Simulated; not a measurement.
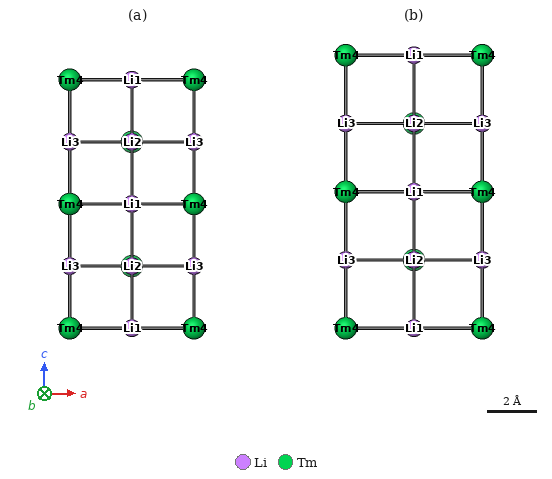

The structure of solid Li3Tm (a generated structure, set up in Im-3m) (coarse preliminary run) before (left) and after (right) a relaxation, at one scale.

A ball-and-stick model of the conventional cell (2 times the calculation's cell), repeated 1 × 1 × 2 with one cell outlined, seen along the b axis. Lengths and directions refer to the drawn axes.

Computed with an electronic-structure code, DFT PBE, scalar-relativistic, plane waves, PAW; 4f electrons in the core of a trivalent norm-conserving potential.

Input file:
```yaml
crystal:
  lattice:
    - [-2.56007096, 2.56007096, 2.56007096]
    - [2.56007096, -2.56007096, 2.56007096]
    - [2.56007096, 2.56007096, -2.56007096]
  atoms:
    - { symbol: Li, position: [0.0, 0.5, 0.5] }
    - { symbol: Li, position: [0.5, 0.0, 0.5] }
    - { symbol: Li, position: [0.5, 0.5, 0.0] }
    - { symbol: Tm, position: [0.0, 0.0, 0.0] }
basis:
  ecutwfc: 690
kpoints:
  mp_grid: { grid: [6, 6, 6] }
hamiltonian:
  xc: pbe
  pseudopotentials:
    kind: paw
    paw: { Tm: "pseudopotentials/pbe/nc/lanthanide_3plus/Tm.nc.paw" }
scf:
  occupations: { method: gaussian, width: 0.1 }
  lower_state_search: "off"
output:
  forces: true
  stress: true
  eigenvalues: true
relax:
  adjacent_minimum: "off"
  f_tol: 0.04
  max_steps: 70
  cell: { stress_tol: 0.4 }
```

Launched with:
```bash
dft run input.yaml --threads 1 --pin off --max-ram 2560MiB --backend cpu --events-out ev --progress --plain --runs-dir out
```

> Summarise the run.

After 4 accepted moves (6 points after the start) the energy has fallen by 0.478 eV per cell of the calculation. All forces vanish by symmetry, so only the cell relaxes. Pressure: 8.51 GPa at the start and 0.15 GPa at the end. At 2 points the geometry stayed and the basis and grid were re-selected for the new cell (energy shift of 51.4 meV per cell of the calculation at most each time). No atom moves by more than 0.005 Å relative to the cell. Cell: a = b = c 5.120 → 5.625 Å (+9.9 %). Volume +32.6 %. Among the contacts that change: Li1–Li2 2.560 → 2.812 Å, Li1–Tm4 2.560 → 2.812 Å. The space group stays Im-3m (No. 229).

The PBE cell relaxation behind this (4 atoms in its input) took 32 s of wall time on one thread of Intel Xeon at 2.5 GHz (Skylake/Cascade Lake), with a peak memory of 0.4 GiB. The host was shared, and the program was a development build.
